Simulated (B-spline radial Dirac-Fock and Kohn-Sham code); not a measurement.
Roentgenium (Z = 111). Level of theory: a Dirac–Hartree–Slater potential of the neutral atom, no hole, surface-current nucleus; calculated with a B-spline radial code.

Predict the main features of the following plot. Internal conversion coefficients by shell for electric multipoles at a transition energy of 1780 keV (K and L shells).

The shells shown sum to 0.00302 (E1), 0.0111 (E2), 0.0249 (E3), 0.0448 (E4), 0.0739 (E5). The largest bar is K for E1, K for E2, K for E3, K for E4, K for E5.

The computed plot:

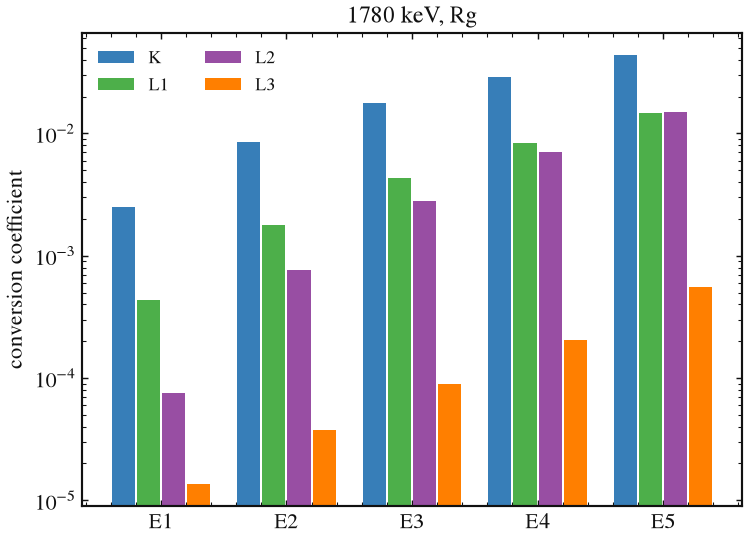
